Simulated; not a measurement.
# Tl: what a guessed cell relaxes into, part 2 of 2

The task: take a trial cell of Tl to zero force and stress.

DFT PBE, scalar-relativistic, plane waves, PAW.

### 4 Relaxation on the finer mesh

The end of the coarse run is the new start.

input.yaml reads:

```yaml
crystal:
  lattice:
    - [3.3770485108, -2.456e-07, 0.0]
    - [-1.6885240427, 2.924609923, 0.0]
    - [0.0, 0.0, 29.46353368]
  atoms:
    - { symbol: Tl, position: [0.0, 0.0, 0.2357586622] }
    - { symbol: Tl, position: [0.0, 0.0, 0.3412257615] }
  periodic: [true, true, false]
basis:
  ecutwfc: 420
kpoints:
  mp_grid: { grid: [18, 18, 1] }
hamiltonian:
  xc: pbe
scf:
  occupations: { method: gaussian, width: 0.1 }
output:
  forces: true
  stress: true
  eigenvalues: true
  write_density: true
  write_potential: true
  elf: true
  volumetric_format: npy
relax:
  adjacent_minimum: "off"
  f_tol: 0.01
  max_steps: 80
  cell: { stress_2d_tol: 0.02 }
```

The run is started by

```sh
> dft run input.yaml --threads 1 --pin off --max-ram 2048MiB --backend cpu --events-out ev --progress --plain --runs-dir out
```

Output:

```text
Warning: RAYON_NUM_THREADS=1 ignored (pool sized by the plan → 1); use --threads N
Engine: dft, aarch64-unknown-linux-gnu
Pseudopotentials: kind: paw
Pseudopotential: Tl, paw, valence charge 13, recommended cutoff 420 eV (normal), Tl.paw
Functional definition: PBE
  parameter kappa = 0.804
  parameter beta = 0.06672455060314922
  exchange = pbe_x(kappa = kappa, mu = beta*pi^2/3)
  correlation = pbe_c(beta = beta)
Crystal: 2 atoms, lattice volume = 290.998 Å³
Basis set: ecut = 420 eV, 5751 PW (Γ), exchange–correlation on 48×48×400 points (8 copies of the dense FFT grid, shifted against one another)
Bands: 17, of which v1, the nominal top of the filled ones, is band 13 counted from 1 (12 counted from 0)
Symmetry: 24 space group operations
Space group: P6/mmm (ITA 191), of the structure as read, at distance tolerance 6.6e-5 Å
k-points: 37 of 324
Non-local potential: Tl, projectors of the file, l = 0: 2, l = 1: 2, l = 2: 2, l = 3: 1
PAW form: soft (Blöchl's): semilocal exchange-correlation on the pseudo side does not see the compensation charge
PAW one-centre angular grid: Tl, 590 points (default); XC on 64 Gauss nodes
Initial density: superposition of atomic densities (neutral atoms: chi_scale 0, normalization atom), corrected by the library's trained network
Initial wavefunctions: pseudopotential atomic-orbital guess
Functional: x = pbe(κ = 0.804, μ = 0.2195149727645171), c = pbe(β = 0.06672455060314922)
SCF iter   1: F=—  HF=-22887.933035 eV  |F-HF|=—  |Δ(HF+E_count)|=         —  Δρ=1.36e-3  dr2=4.18e-2  ethr=1.77e-3  ⟨swp⟩=9.1  Hψ=4442  notcnv=0
preconditioner: auto → LDOS  [metal: Δε(μ)=0.046 eV  Ē_g=12.830 eV  σ=0.100 eV  W_gap=0.25  n_scr=16 (ndim 8)  ℏωp=11.1 eV  f_vac=0.733  D(μ)=1.39/eV (n_scr^D=8)  β→1.0]
SCF iter   2: F=—  HF=-22887.929292 eV  |F-HF|=—  |Δ(HF+E_count)|=   3.74e-3  Δρ=1.75e-3  dr2=1.43e-2  ethr=1.61e-4  ⟨swp⟩=2.9  Hψ=1794  notcnv=0
SCF iter   3: F=—  HF=-22887.927053 eV  |F-HF|=—  |Δ(HF+E_count)|=   2.24e-3  Δρ=3.25e-4  dr2=1.84e-3  ethr=5.48e-5  ⟨swp⟩=2.5  Hψ=1431  notcnv=0
SCF iter   4: F=—  HF=-22887.926778 eV  |F-HF|=—  |Δ(HF+E_count)|=   2.75e-4  Δρ=7.72e-5  dr2=1.41e-4  ethr=7.06e-6  ⟨swp⟩=2.7  Hψ=1120  notcnv=0
SCF iter   5: F=—  HF=-22887.926768 eV  |F-HF|=—  |Δ(HF+E_count)|=   9.85e-6  Δρ=2.50e-5  dr2=2.47e-6  ethr=5.43e-7  ⟨swp⟩=3.0  Hψ=1295  notcnv=0
SCF iter   6: F=—  HF=-22887.926688 eV  |F-HF|=—  |Δ(HF+E_count)|=   7.95e-5  Δρ=7.52e-6  dr2=2.29e-7  ethr=9.51e-9  ⟨swp⟩=2.9  Hψ=1471  notcnv=0
iter 7 did not close the SCF: its close was put off until two iterations running show no level that it waits for move by more than its bar (scf_convergence_deferred on its scf_iter line)
SCF iter   7: F=-22887.926688 eV  HF=-22887.926688 eV  |F-HF|=4.71e-8  |Δ(HF+E_count)|=   9.21e-9  Δρ=3.82e-6  dr2=8.72e-8  ethr=3.85e-10  ⟨swp⟩=17.3  Hψ=7190  notcnv=0
SCF iter   8: F=-22887.926688 eV  HF=-22887.926688 eV  |F-HF|=5.99e-9  |Δ(HF+E_count)|=   2.19e-9  Δρ=4.46e-7  dr2=6.77e-10  ethr=3.35e-10  ⟨swp⟩=11.0  Hψ=5828  notcnv=0
SCF 1 converged in 8 iterations: F = -22887.926688 eV  dr2 = 6.77e-10
relax step   1: F+E_penalty+E_count = -22887.92668821 eV  Δ(F+E_penalty+E_count) = +0.000e0 eV  max|allowed force component| = 1.917e-1 eV/Å  Δτ_max = 0.0000 Å  P = -0.194 N/m  Ω = 290.998 Å³  fix = [c, alpha, beta]  reactions: c -0.000 N/m  (8 SCF iters, dr2 threshold 1.00e-7 eV, accepted)
Crystal: 2 atoms, lattice volume = 290.097 Å³
Basis set: ecut = 420 eV, 5727 PW (Γ), exchange–correlation on 48×48×400 points (8 copies of the dense FFT grid, shifted against one another)
Initial density: handed on by an earlier stage of this run
Initial wavefunctions: those handed on with the density
iter 1 solved again at ethr=7.52e-6 eV; its pass at ethr=3.10e-3 eV (dr2=1.95e-3 eV) is discarded
SCF iter   1: F=—  HF=-22887.939569 eV  |F-HF|=—  |Δ(HF+E_count)|=         —  Δρ=6.67e-4  dr2=2.07e-3  ethr=7.52e-6  ⟨swp⟩=3.5  Hψ=5259  notcnv=0
preconditioner: auto → LDOS  [metal: Δε(μ)=0.079 eV  Ē_g=12.717 eV  σ=0.100 eV  W_gap=0.38  n_scr=16 (ndim 8)  ℏωp=11.1 eV  f_vac=0.730  D(μ)=1.41/eV (n_scr^D=8)  β→1.0]
SCF iter   2: F=—  HF=-22887.939320 eV  |F-HF|=—  |Δ(HF+E_count)|=   2.49e-4  Δρ=5.04e-4  dr2=1.10e-3  ethr=7.52e-6  ⟨swp⟩=2.2  Hψ=1218  notcnv=0
SCF iter   3: F=—  HF=-22887.939160 eV  |F-HF|=—  |Δ(HF+E_count)|=   1.61e-4  Δρ=1.31e-4  dr2=1.61e-4  ethr=4.22e-6  ⟨swp⟩=2.8  Hψ=1423  notcnv=0
SCF iter   4: F=—  HF=-22887.939056 eV  |F-HF|=—  |Δ(HF+E_count)|=   1.04e-4  Δρ=3.56e-5  dr2=9.97e-6  ethr=6.20e-7  ⟨swp⟩=3.2  Hψ=1322  notcnv=0
SCF iter   5: F=—  HF=-22887.939056 eV  |F-HF|=—  |Δ(HF+E_count)|=   1.34e-7  Δρ=9.48e-6  dr2=5.49e-7  ethr=3.83e-8  ⟨swp⟩=2.7  Hψ=1261  notcnv=0
SCF iter   6: F=-22887.939056 eV  HF=-22887.939056 eV  |F-HF|=5.20e-8  |Δ(HF+E_count)|=   6.03e-8  Δρ=3.06e-6  dr2=3.59e-8  ethr=7.69e-10  ⟨swp⟩=17.0  Hψ=7044  notcnv=0
SCF 2 converged in 6 iterations: F = -22887.939056 eV  dr2 = 3.59e-8
relax step   2: F+E_penalty+E_count = -22887.93905584 eV  Δ(F+E_penalty+E_count) = -1.237e-2 eV  max|allowed force component| = 1.976e-2 eV/Å  Δτ_max = 0.0605 Å  P = -0.214 N/m  Ω = 290.097 Å³  energy of the carried Pulay correction = +4.970e-5 eV  fix = [c, alpha, beta]  reactions: c -0.000 N/m  (6 SCF iters, dr2 threshold 2.00e-7 eV, accepted)
Crystal: 2 atoms, lattice volume = 289.021 Å³
Basis set: ecut = 420 eV, 5703 PW (Γ), exchange–correlation on 48×48×400 points (8 copies of the dense FFT grid, shifted against one another)
iter 1 solved again at ethr=1.48e-7 eV; its pass at ethr=3.10e-3 eV (dr2=3.85e-5 eV) is discarded
SCF iter   1: F=—  HF=-22887.939711 eV  |F-HF|=—  |Δ(HF+E_count)|=         —  Δρ=9.83e-5  dr2=4.94e-5  ethr=1.48e-7  ⟨swp⟩=4.6  Hψ=5436  notcnv=0
preconditioner: auto → LDOS  [metal: Δε(μ)=0.031 eV  Ē_g=12.712 eV  σ=0.100 eV  W_gap=0.17  n_scr=16 (ndim 8)  ℏωp=11.1 eV  f_vac=0.730  D(μ)=1.37/eV (n_scr^D=8)  β→1.0]
SCF iter   2: F=—  HF=-22887.939701 eV  |F-HF|=—  |Δ(HF+E_count)|=   9.62e-6  Δρ=7.23e-5  dr2=2.36e-5  ethr=1.48e-7  ⟨swp⟩=2.0  Hψ=1114  notcnv=0
SCF iter   3: F=—  HF=-22887.939700 eV  |F-HF|=—  |Δ(HF+E_count)|=   7.93e-7  Δρ=2.41e-5  dr2=4.97e-6  ethr=9.07e-8  ⟨swp⟩=2.9  Hψ=1401  notcnv=0
SCF iter   4: F=—  HF=-22887.939700 eV  |F-HF|=—  |Δ(HF+E_count)|=   2.43e-7  Δρ=8.05e-6  dr2=5.07e-7  ethr=1.91e-8  ⟨swp⟩=2.8  Hψ=1288  notcnv=0
iter 5 did not close the SCF: its close was put off until two iterations running show no level that it waits for move by more than its bar (scf_convergence_deferred on its scf_iter line)
SCF iter   5: F=-22887.939700 eV  HF=-22887.939700 eV  |F-HF|=1.15e-8  |Δ(HF+E_count)|=   5.57e-8  Δρ=1.96e-6  dr2=2.23e-8  ethr=2.57e-10  ⟨swp⟩=14.0  Hψ=7322  notcnv=0
SCF iter   6: F=-22887.939700 eV  HF=-22887.939700 eV  |F-HF|=3.14e-9  |Δ(HF+E_count)|=   2.64e-9  Δρ=4.71e-7  dr2=8.69e-10  ethr=8.58e-11  ⟨swp⟩=8.5  Hψ=5119  notcnv=0
SCF 3 converged in 6 iterations: F = -22887.939700 eV  dr2 = 8.69e-10
relax step   3: F+E_penalty+E_count = -22887.93970015 eV  Δ(F+E_penalty+E_count) = -6.443e-4 eV  max|allowed force component| = 3.183e-3 eV/Å  Δτ_max = 0.0083 Å  P = -0.132 N/m  Ω = 289.021 Å³  energy of the carried Pulay correction = +1.094e-4 eV  fix = [c, alpha, beta]  reactions: c -0.000 N/m  (6 SCF iters, dr2 threshold 6.68e-8 eV, accepted)
Crystal: 2 atoms, lattice volume = 286.498 Å³
Basis set: ecut = 420 eV, 5655 PW (Γ), exchange–correlation on 48×48×400 points (8 copies of the dense FFT grid, shifted against one another)
iter 1 solved again at ethr=2.08e-7 eV; its pass at ethr=3.10e-3 eV (dr2=5.40e-5 eV) is discarded
SCF iter   1: F=—  HF=-22887.940035 eV  |F-HF|=—  |Δ(HF+E_count)|=         —  Δρ=9.47e-5  dr2=4.13e-5  ethr=2.08e-7  ⟨swp⟩=4.2  Hψ=5404  notcnv=0
preconditioner: auto → LDOS  [metal: Δε(μ)=0.052 eV  Ē_g=12.734 eV  σ=0.100 eV  W_gap=0.28  n_scr=16 (ndim 8)  ℏωp=11.2 eV  f_vac=0.730  D(μ)=1.30/eV (n_scr^D=8)  β→1.0]
SCF iter   2: F=—  HF=-22887.940031 eV  |F-HF|=—  |Δ(HF+E_count)|=   4.04e-6  Δρ=6.53e-5  dr2=1.09e-5  ethr=1.59e-7  ⟨swp⟩=2.1  Hψ=1118  notcnv=0
SCF iter   3: F=—  HF=-22887.939940 eV  |F-HF|=—  |Δ(HF+E_count)|=   9.01e-5  Δρ=2.15e-5  dr2=1.76e-6  ethr=4.20e-8  ⟨swp⟩=3.0  Hψ=1516  notcnv=0
SCF iter   4: F=—  HF=-22887.939940 eV  |F-HF|=—  |Δ(HF+E_count)|=   1.67e-7  Δρ=6.85e-6  dr2=2.06e-7  ethr=6.76e-9  ⟨swp⟩=3.0  Hψ=1270  notcnv=0
SCF iter   5: F=—  HF=-22887.939940 eV  |F-HF|=—  |Δ(HF+E_count)|=   5.07e-8  Δρ=1.97e-6  dr2=2.75e-8  ethr=7.94e-10  ⟨swp⟩=2.6  Hψ=1402  notcnv=0
SCF iter   6: F=-22887.939940 eV  HF=-22887.939940 eV  |F-HF|=1.59e-9  |Δ(HF+E_count)|=   4.37e-9  Δρ=3.89e-7  dr2=4.75e-10  ethr=9.71e-11  ⟨swp⟩=14.2  Hψ=6069  notcnv=0
SCF 4 converged in 6 iterations: F = -22887.939940 eV  dr2 = 4.75e-10
relax step   4: F+E_penalty+E_count = -22887.93994029 eV  Δ(F+E_penalty+E_count) = -2.401e-4 eV  max|allowed force component| = 5.067e-3 eV/Å  Δτ_max = 0.0003 Å  P = +0.099 N/m  Ω = 286.498 Å³  energy of the carried Pulay correction = +2.508e-4 eV  fix = [c, alpha, beta]  reactions: c +0.000 N/m  (6 SCF iters, dr2 threshold 2.53e-8 eV, accepted)
Crystal: 2 atoms, lattice volume = 287.418 Å³
iter 1 solved again at ethr=5.05e-8 eV; its pass at ethr=3.10e-3 eV (dr2=1.31e-5 eV) is discarded
SCF iter   1: F=—  HF=-22887.940006 eV  |F-HF|=—  |Δ(HF+E_count)|=         —  Δρ=4.04e-5  dr2=8.10e-6  ethr=5.05e-8  ⟨swp⟩=4.0  Hψ=5334  notcnv=0
preconditioner: auto → LDOS  [metal: Δε(μ)=0.050 eV  Ē_g=12.726 eV  σ=0.100 eV  W_gap=0.28  n_scr=16 (ndim 8)  ℏωp=11.2 eV  f_vac=0.731  D(μ)=1.31/eV (n_scr^D=8)  β→1.0]
SCF iter   2: F=—  HF=-22887.940005 eV  |F-HF|=—  |Δ(HF+E_count)|=   9.06e-7  Δρ=3.25e-5  dr2=3.17e-6  ethr=3.11e-8  ⟨swp⟩=2.1  Hψ=1116  notcnv=0
SCF iter   3: F=—  HF=-22887.940005 eV  |F-HF|=—  |Δ(HF+E_count)|=   3.36e-7  Δρ=7.13e-6  dr2=4.93e-7  ethr=1.22e-8  ⟨swp⟩=2.9  Hψ=1458  notcnv=0
SCF iter   4: F=—  HF=-22887.940005 eV  |F-HF|=—  |Δ(HF+E_count)|=   3.04e-8  Δρ=2.76e-6  dr2=2.90e-8  ethr=1.89e-9  ⟨swp⟩=3.1  Hψ=1229  notcnv=0
iter 5 did not close the SCF: its close was put off until two iterations running show no level that it waits for move by more than its bar (scf_convergence_deferred on its scf_iter line)
SCF iter   5: F=-22887.940005 eV  HF=-22887.940005 eV  |F-HF|=1.50e-9  |Δ(HF+E_count)|=   5.56e-9  Δρ=5.98e-7  dr2=4.52e-9  ethr=5.49e-11  ⟨swp⟩=15.3  Hψ=6463  notcnv=0
SCF iter   6: F=-22887.940005 eV  HF=-22887.940005 eV  |F-HF|=7.75e-10  |Δ(HF+E_count)|=  5.60e-10  Δρ=1.48e-7  dr2=6.85e-11  ethr=1.74e-11  ⟨swp⟩=8.0  Hψ=4875  notcnv=0
SCF 5 converged in 6 iterations: F = -22887.940005 eV  dr2 = 6.85e-11
relax step   5: F+E_penalty+E_count = -22887.94000488 eV  Δ(F+E_penalty+E_count) = -6.459e-5 eV  max|allowed force component| = 6.131e-5 eV/Å  Δτ_max = 0.0019 Å  P = +0.011 N/m  Ω = 287.418 Å³  energy of the carried Pulay correction = +1.990e-4 eV  fix = [c, alpha, beta]  reactions: c +0.000 N/m  (6 SCF iters, dr2 threshold 1.43e-8 eV, accepted)
Initial wavefunctions: pseudopotential atomic-orbital guess (no wavefunctions were taken with the density)
iter 1 solved again at ethr=1.30e-7 eV; its pass at ethr=3.10e-3 eV (dr2=3.39e-5 eV) is discarded
SCF iter   1: F=—  HF=-22887.939888 eV  |F-HF|=—  |Δ(HF+E_count)|=         —  Δρ=1.03e-5  dr2=5.63e-8  ethr=1.30e-7  ⟨swp⟩=5.6  Hψ=7557  notcnv=0
preconditioner: auto → LDOS  [metal: Δε(μ)=0.050 eV  Ē_g=12.725 eV  σ=0.100 eV  W_gap=0.27  n_scr=16 (ndim 8)  ℏωp=11.2 eV  f_vac=0.730  D(μ)=1.31/eV (n_scr^D=8)  β→1.0]
SCF iter   2: F=—  HF=-22887.939802 eV  |F-HF|=—  |Δ(HF+E_count)|=   8.56e-5  Δρ=2.94e-6  dr2=1.91e-8  ethr=2.17e-10  ⟨swp⟩=3.8  Hψ=1782  notcnv=0
SCF iter   3: F=—  HF=-22887.939802 eV  |F-HF|=—  |Δ(HF+E_count)|=   5.88e-9  Δρ=6.66e-7  dr2=9.96e-10  ethr=7.33e-11  ⟨swp⟩=2.1  Hψ=1148  notcnv=0
SCF iter   4: F=—  HF=-22887.939802 eV  |F-HF|=—  |Δ(HF+E_count)|=   1.19e-9  Δρ=9.65e-8  dr2=1.29e-11  ethr=3.83e-12  ⟨swp⟩=3.0  Hψ=1540  notcnv=0
SCF iter   5: F=—  HF=-22887.939802 eV  |F-HF|=—  |Δ(HF+E_count)|=  3.27e-11  Δρ=2.52e-8  dr2=3.46e-12  ethr=1.00e-12  ⟨swp⟩=13.5  Hψ=5199  notcnv=0
SCF iter   6: F=-22887.939802 eV  HF=-22887.939802 eV  |F-HF|=0.00e0  |Δ(HF+E_count)|=  4.73e-11  Δρ=4.16e-9  dr2=8.05e-14  ethr=1.00e-12  ⟨swp⟩=6.1  Hψ=3203  notcnv=0
SCF 6 converged in 6 iterations: F = -22887.939802 eV  dr2 = 8.05e-14
relax step   6: F+E_penalty+E_count = -22887.93980220 eV  Δ(F+E_penalty+E_count) = +2.027e-4 eV  max|allowed force component| = 7.459e-5 eV/Å  Δτ_max = 0.0000 Å  P = +0.011 N/m  Ω = 287.418 Å³  fix = [c, alpha, beta]  reactions: c +0.000 N/m  stress off target by 1.06e-2 N/m on what of the cell is left free  SCF on the basis re-selected at this cell (its energy is not comparable with the rows above)  (6 SCF iters)
basis re-selected at this cell: Δ(F+E_penalty+E_count) = +2.027e-4 eV, ΔP = -0.000 N/m vs the last step (what re-selecting the basis moved, of the pressure what is left beyond the Pulay correction that the steps carried, after the strain that the cell walked since its last selection, with what the two solves' SCF thresholds leave and, on support functions, any second-order correction that the steps lacked; it is no measure of the basis error at this ecutwfc). This SCF's stress stands 1.06e-2 N/m from its target on what of the cell is left free (relax.cell.stress_2d_tol is 2.00e-2 N/m) and its largest allowed force component is 7.46e-5 eV/Å (relax.f_tol is 1.00e-2 eV/Å): within both
SCF converged after 6 iterations
Free energy (F): -22887.939802 eV
Harris-Foulkes:  -22887.939802 eV  (|F-HF|=0.00e0)
Internal energy: -22887.933237 eV  (E = F + TS)
E sigma→0 (E₀):  -22887.936520 eV
Entropy (-TS):   -0.006565 eV (-3.282 meV/atom)
Fermi energy:    -3.661949 eV
--- Per-component energies (eV) ---
  E_band       = -352.275219
  E_kinetic    = 665.915429
  E_local      = -35867.240790  (includes V_loc(G=0)·N_el)
  E_nonlocal   = 634.211782
  E_hartree    = 17521.444258
  E_xc         = -460.499436
  E_vxc        = -282.898890  (∫ρ·V_xc dr)
  E_paw        = -20328.082510  (= ΣΔE_a)
  E_vpaw       = -545.151304  (= ΣTr[D̂ρ^β])
  E_aug_tail   = 0.000067  (compensation charges beyond the density's cutoff)
  E_ewald      = 14946.317962
  E_smearing   = -0.006565  (= −TS)
  E_closure    = -0.000000  (closes the sum)
  Σ components = -22887.939802   (vs F -22887.939802, Δ=0.00e0)
--- Forces (eV/Å), atoms counted from 1 ---
  atom   1  Tl     0.00000000    -0.00000000    -0.00007459
  atom   2  Tl     0.00000000     0.00000000     0.00007459
  max |Σ_I F_I| component: 1.68e-29 eV/Å
--- 2D stress c σ (N/m, compression-positive) ---
        0.010554      -0.000000       0.000000
       -0.000000       0.010554       0.000000
        0.000000       0.000000       0.000000
  P = ½ c Tr σ = 0.0106 N/m
--- Band table (eV; the first three rows and the last of 37) ---
  k-point 0: bands = ["-15.7033", "-15.4750", "-15.3737", "-15.3737", "-15.3536", "-15.3536", "-15.1106", "-15.1106", "-14.9912", "-14.9912", "-12.7932", "-11.3270", "-5.4826", "-2.4529", "-0.3958 (-0.4096°)", "0.0603", "0.8700"]
  k-point 1: bands = ["-15.6917", "-15.4588", "-15.3785", "-15.3580", "-15.3573", "-15.3381", "-15.1235", "-15.1131", "-15.0009", "-14.9932", "-12.7363", "-11.2766", "-5.4157", "-2.3917", "-0.3415 (-0.3553°)", "0.1169", "0.9240"]
  k-point 2: bands = ["-15.6614", "-15.4314", "-15.3908", "-15.3499", "-15.3125", "-15.2933", "-15.1601", "-15.1202", "-15.0286", "-14.9991", "-12.5634", "-11.1225", "-5.2174", "-2.2093", "-0.1789 (-0.1925°)", "0.2864", "1.0854"]
  k-point 36: bands = ["-15.3745", "-15.3745", "-15.3489", "-15.2059", "-15.2059", "-15.1903", "-15.1903", "-15.1598", "-15.1598", "-14.9303", "-8.1927", "-6.8823", "-3.8548", "-3.8548", "-2.6810", "-2.6810", "-1.1151"]
  ° read free of the cell's end (the report's vacuum.weakly_bound_levels)
--- Relaxed structure (5 steps of the walk, 5 accepted, 1 SCFs on fresh bases) ---
  F+E_penalty+E_count = -22887.93980220 eV   max|allowed force component| = 7.459e-5 eV/Å   (the final SCF, on the basis selected at the relaxed cell)
  cell:  # Å, volume = 287.4184 Å³
    - [3.356213238715364, -2.440871166288747e-7, 0.0]
    - [-1.678106407972038, 2.90656604728871, 0.0]
    - [0.0, 0.0, 29.46353368]
  atoms:
    - { symbol: Tl, position: [-5.70299780735825e-35, -4.789253945344698e-42, 0.23334617909134336] }
    - { symbol: Tl, position: [5.70299780735825e-35, 4.789253945344698e-42, 0.3436382446086566] }
```

Run time: 67 s. Hardware: 1 thread of Arm Neoverse V2, shared host; peak memory 0.6 GiB.

Step by step:

```
step  energy from step 1 (eV/cell)  largest force component (eV/Å)  area (Å²)
   1                        0.0000                          0.1917      9.877
   2                       -0.0124                          0.0198      9.846
   3                       -0.0130                          0.0032      9.809
   4                       -0.0133                          0.0051      9.724
   5                       -0.0133                          0.0001      9.755
   6                       -0.0131                          0.0001      9.755
```

Step 1 is the start. The plane-wave basis is chosen anew at step 6, where the geometry repeats and the energy can jump.

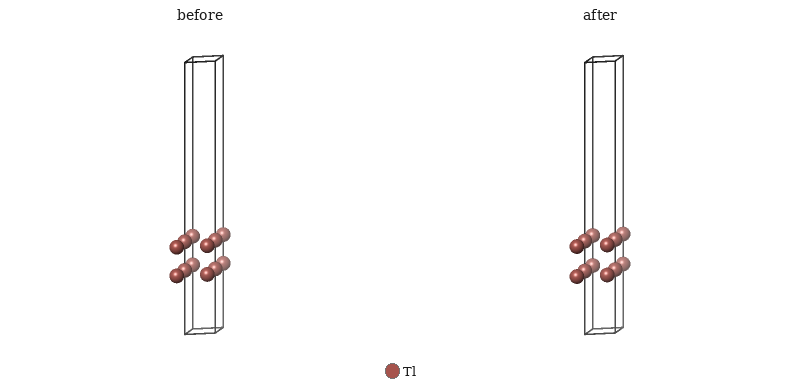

The sheet before (left) and after (right) the relaxation, at one scale.

```
                                                 before            after
                                 a (Å)            3.377            3.356
                                 b (Å)            3.377            3.356
                                 γ (°)            120.0            120.0
                        area (Å²/atom)             4.94             4.88
thickness between outermost nuclei (Å)             3.11             3.25
                 shortest distance (Å)            3.107            3.250
                           layer group  p6/mmm (No. 80)  p6/mmm (No. 80)
```

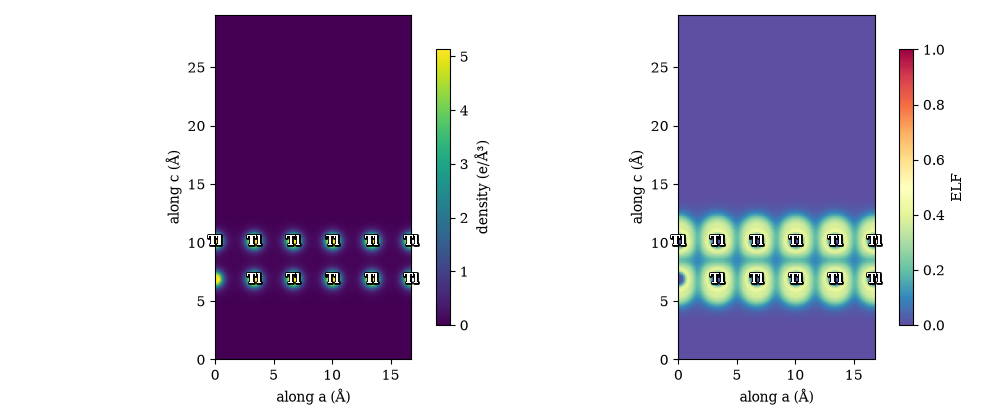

Density (left) and ELF (right) in a lattice plane of the grid's cell (edges 3.36 and 29.46 Å, at 0.000 of the third edge), which holds Tl. Only atoms in the plane are labelled; the density scale stops at 5.13 e/Å³. Both are smooth fields of the valence electrons: close to the nuclei they are not physical.

### 5 Changing settings: dr2_threshold 1.0e-11

input.yaml reads:

```yaml
crystal:
  lattice:
    - [3.3562132387, -2.441e-07, 0.0]
    - [-1.678106408, 2.9065660473, 0.0]
    - [0.0, 0.0, 29.46353368]
  atoms:
    - { symbol: Tl, position: [0.0, 0.0, 0.2333461791] }
    - { symbol: Tl, position: [0.0, 0.0, 0.3436382446] }
  periodic: [true, true, false]
basis:
  ecutwfc: 420
kpoints:
  mp_grid: { grid: [18, 18, 1] }
hamiltonian:
  xc: pbe
scf:
  occupations: { method: gaussian, width: 0.1 }
  convergence: { dr2_threshold: 1.0e-11 }
output:
  forces: true
  eigenvalues: true
  stress: true
```

The run is started by

```sh
> dft run input.yaml --threads 1 --pin off --max-ram 2048MiB --backend cpu --events-out ev --progress --plain --runs-dir out
```

Output, shortened:

```text
Warning: RAYON_NUM_THREADS=1 ignored (pool sized by the plan → 1); use --threads N
[...]
[... 3 set-up lines as earlier in the session ...]
[...]
Crystal: 2 atoms, lattice volume = 287.418 Å³
Basis set: ecut = 420 eV, 5655 PW (Γ), exchange–correlation on 48×48×400 points (8 copies of the dense FFT grid, shifted against one another)
[...]
--- 2D stress c σ (N/m, compression-positive) ---
        0.010553      -0.000000       0.000000
       -0.000000       0.010553       0.000000
        0.000000       0.000000       0.000000
  P = ½ c Tr σ = 0.0106 N/m
--- Band table (eV; the first three rows and the last of 37) ---
  k-point 0: bands = ["-15.7033", "-15.4750", "-15.3737", "-15.3737", "-15.3536", "-15.3536", "-15.1106", "-15.1106", "-14.9912", "-14.9912", "-12.7932", "-11.3270", "-5.4826", "-2.4529", "-0.3958 (-0.4096°)", "0.0603", "0.8700"]
[...]
  ° read free of the cell's end (the report's vacuum.weakly_bound_levels)
```

Wall time 10 s (1 thread of Arm Neoverse V2, shared host); peak memory 0.57 GiB.

```
    run     ending  energy change  gap (eV)  force (eV/Å)  cycles  time
 step 4  converged              0      0.00          0.00       -  67 s
variant  converged   0.0 meV/atom      0.00          0.00      10  10 s
```

Same state: the changed convergence setting leaves the energy within 0.5 meV/atom.

### 6 Summary of results

This closing draws on all 2 parts. Changes of volume or cell count from the first structure of part 1.

| quantity | value |
| --- | --- |
| symmetry at the end (tolerance 0.05 Å) | layer group p6/mmm (No. 80) |
| relaxed cell | a = 3.356 Å, b = 3.356 Å, γ = 120.0° |
| area | 4.88 Å²/atom |
| thickness between outermost nuclei | 3.25 Å |
| energy over the standard state | +0.18 eV/atom |
| gap on the mesh | none (metal) |

What this shows: The layer group p6/mmm (No. 80) is kept, and the area per atom shrinks by 28.5 % from the first guess. It lies above the element's standard state, so it is metastable at best. No finished test with a distortion of lower symmetry is shown, so the end may be a saddle point. The runs treat Tl without spin-orbit coupling.
